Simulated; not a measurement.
**Single-point calculation, with input and output: Si4B**

System: Si4B (P6/mmm, 5 atoms in the cell).
Method: DFT, r2SCAN, paw_fr, spin-orbit coupling.

The structure was made by a generator, so it may or may not be a known phase. The run did not end well.

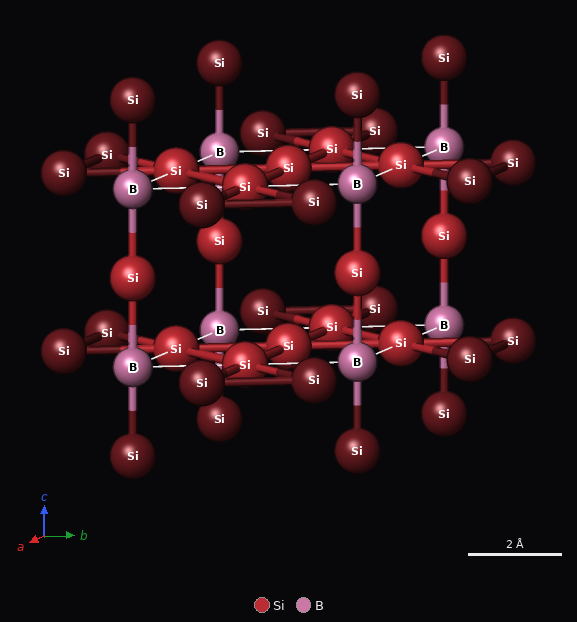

**Figure 1.** The input geometry (ball-and-stick view of the cell of the calculation, seen slightly off an axis; neighbours outside the cell are drawn fainter). An atom can appear more than once, as a periodic image.

### What the run reported

- outcome: stopped at the time limit
- space group (tolerance 0.01 Å): P6/mmm (191)
- hardware: 1 thread of Intel Xeon @ 2.70GHz, 189 GiB of memory available, shared host
- wall time: 67 s
- peak memory: 0.94 GiB

Settings chosen away from the usual ones: hamiltonian.pseudopotentials set to {"kind": "paw_fr"}; magnetization set to {"noncollinear": true, "spin_orbit": true}; hamiltonian.xc set to r2scan (from pbe); basis.ecutwfc removed. The run was cut off by its time limit, so the output is incomplete.

### Input file
```yaml
crystal:
  lattice:
    - [4.9226479474, 0.0, 0.0]
    - [-2.4613239737, 4.2631381763, 0.0]
    - [0.0, 0.0, 3.9287053527]
  atoms:
    - { symbol: Si, position: [0.5, 0.0, 0.0] }
    - { symbol: Si, position: [0.0, 0.5, 0.0] }
    - { symbol: Si, position: [0.5, 0.5, 0.0] }
    - { symbol: Si, position: [0.0, 0.0, 0.5] }
    - { symbol: B, position: [0.0, 0.0, 0.0] }
kpoints:
  mp_grid: { grid: [12, 12, 10] }
hamiltonian:
  xc: r2scan
  pseudopotentials: { kind: paw_fr }
scf:
  occupations: { method: gaussian, width: 0.1 }
output:
  forces: true
  eigenvalues: true
  stress: true
magnetization:
  noncollinear: true
  spin_orbit: true
```

Launch command:
```bash
dft run input.yaml --threads 1 --pin off --max-ram 2560MiB --backend cpu --events-out ev --progress --plain --runs-dir out
```

### Log
```
Engine: dft, x86_64-unknown-linux-gnu
Pseudopotentials: kind: paw_fr
Pseudopotential: Si, paw_fr, valence charge 4, recommended cutoff 500 eV (meta_gga), Si.paw#standard-fr
Pseudopotential: B, paw_fr, valence charge 3, recommended cutoff 500 eV (meta_gga), B.paw#standard-fr
Functional definition: r2SCAN
  parameter k0 = 0.174
  parameter k1 = 0.065
  parameter a1 = 4.9479
  exchange = r2scan_x(k0 = k0, k1 = k1, a1 = a1)
  correlation = r2scan_c
non-collinear run that drives no moment, with spin-orbit: no starting moment large enough to seed its density (crystal.atoms[].spin), no starting occupations that ask for one, no magnetisation constraint and no magnetic field, so the semilocal B_xc is pinned to zero
Crystal: 5 atoms, lattice volume = 82.448 Å³
Basis set: ecut = 500 eV, 2061 PW (Γ), exchange–correlation on 144×144×120 points (64 copies of the dense FFT grid, shifted against one another)
Bands: 30, of which v1, the nominal top of the filled ones, is band 19 counted from 1 (18 counted from 0)
Symmetry: 24 space group operations + 24 with time reversal
Magnetic group: BNS 191.234 (UNI 1464), of the structure as read, at distance tolerance 4.4e-5 Å
k-points: 114 of 1440
Projection manifold: j_resolved (fully-relativistic pseudo-atomic orbitals)
Non-local potential: Si, projectors of the file, l = 0: 2, l = 1: 4, l = 2: 4
Non-local potential: B, projectors of the file, l = 0: 2, l = 1: 4, l = 2: 2
PAW form: soft (Blöchl's): semilocal exchange-correlation on the pseudo side does not see the compensation charge
PAW frozen core: Si, regenerated for the run's functional (the file was generated under x = pbe(κ = 0.804, μ = 0.2195149727645171), c = pbe(β = 0.06672455060314922))
PAW frozen core: B, regenerated for the run's functional (the file was generated under x = pbe(κ = 0.804, μ = 0.2195149727645171), c = pbe(β = 0.06672455060314922))
PAW one-centre angular grid: Si, 302 points (default); XC on 160 Gauss nodes
PAW one-centre angular grid: B, 302 points (default); XC on 160 Gauss nodes
Initial density: superposition of atomic densities (chi_scale 0.1, normalization cell, long waves kept (reshape's long-wave potential 0.00 eV rms))
Initial wavefunctions: pseudopotential atomic-orbital guess
Functional: x = r2scan, c = r2scan; τ floored in thin density (d = 2e-4 eV/Å³)
SCF iter   1: F=—  HF=-2706.845746 eV  |F-HF|=—  |Δ(HF+E_count)|=         —  Δρ=4.39e-2  dr2=2.96e0  dr2_τ=4.14e-2  dr2_m=0.00e0 (ungated)  ethr=3.10e-3  |M|=0.00e0 ∫|m|=0.00e0 μB  |m|>n=0.0e0 m-floor=0.0e0 τ_xc=0.0e0  β_m=0.30  ⟨swp⟩=6.8  Hψ=10486  notcnv=0  defer=2
preconditioner: auto → none  [metal: Δε(μ)=0.024 eV  Ē_g=8.411 eV  σ=0.100 eV  W_gap=0.13  n_scr=8 (ndim 8)  ℏωp=17.8 eV  f_vac=0.000  D(μ)=1.38/eV (n_scr^D=8)  sad-step TF]
SCF iter   2: F=—  HF=-2706.492251 eV  |F-HF|=—  |Δ(HF+E_count)|=   3.53e-1  Δρ=3.16e-2  dr2=1.45e0  dr2_τ=3.65e-4  dr2_m=0.00e0 (ungated)  ethr=3.10e-3  |M|=0.00e0 ∫|m|=0.00e0 μB  |m|>n=0.0e0 m-floor=0.0e0 τ_xc=0.0e0  β_m=0.64  ⟨swp⟩=2.8  Hψ=3221  notcnv=0  defer=412
SCF iter   3: F=—  HF=-2706.130162 eV  |F-HF|=—  |Δ(HF+E_count)|=   3.62e-1  Δρ=4.39e-3  dr2=4.96e-2  dr2_τ=3.63e-4  dr2_m=0.00e0 (ungated)  ethr=3.10e-3  |M|=0.00e0 ∫|m|=0.00e0 μB  |m|>n=0.0e0 m-floor=0.0e0 τ_xc=0.0e0  β_m=0.61  ⟨swp⟩=2.5  Hψ=3011  notcnv=0  defer=412
SCF iter   4: F=—  HF=-2706.123398 eV  |F-HF|=—  |Δ(HF+E_count)|=   6.76e-3  Δρ=2.29e-3  dr2=1.21e-2  dr2_τ=3.44e-5  dr2_m=0.00e0 (ungated)  ethr=2.61e-4  |M|=0.00e0 ∫|m|=0.00e0 μB  |m|>n=0.0e0 m-floor=0.0e0 τ_xc=0.0e0  β_m=0.52  ⟨swp⟩=2.2  Hψ=3179  notcnv=0  defer=470
SCF iter   5: F=—  HF=-2706.121339 eV  |F-HF|=—  |Δ(HF+E_count)|=   2.06e-3  Δρ=8.96e-4  dr2=1.14e-3  dr2_τ=2.96e-6  dr2_m=0.00e0 (ungated)  ethr=6.36e-5  |M|=0.00e0 ∫|m|=0.00e0 μB  |m|>n=0.0e0 m-floor=0.0e0 τ_xc=0.0e0  β_m=0.74  ⟨swp⟩=2.4  Hψ=2328  notcnv=0  defer=468
SCF iter   6: F=—  HF=-2706.121385 eV  |F-HF|=—  |Δ(HF+E_count)|=   4.63e-5  Δρ=1.40e-4  dr2=2.82e-5  dr2_τ=2.51e-8  dr2_m=0.00e0 (ungated)  ethr=6.01e-6  |M|=0.00e0 ∫|m|=0.00e0 μB  |m|>n=0.0e0 m-floor=0.0e0 τ_xc=0.0e0  β_m=0.74  ⟨swp⟩=2.4  Hψ=2406  notcnv=0  defer=468
SCF iter   7: F=—  HF=-2706.121400 eV  |F-HF|=—  |Δ(HF+E_count)|=   1.53e-5  Δρ=1.81e-5  dr2=2.49e-7  dr2_τ=5.16e-10  dr2_m=0.00e0 (ungated)  ethr=1.49e-7  |M|=0.00e0 ∫|m|=0.00e0 μB  |m|>n=0.0e0 m-floor=0.0e0 τ_xc=0.0e0  β_m=0.87  ⟨swp⟩=2.3  Hψ=2578  notcnv=0  defer=468
```

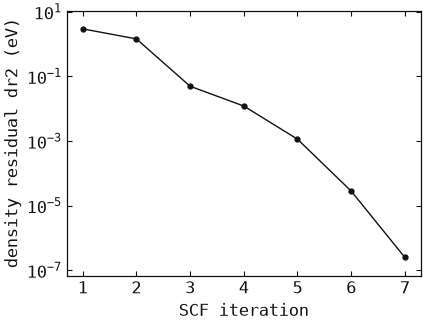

**Figure 2.** Convergence of the self-consistent field: density residual dr2 against the SCF iteration. The run ended after 7 iterations.
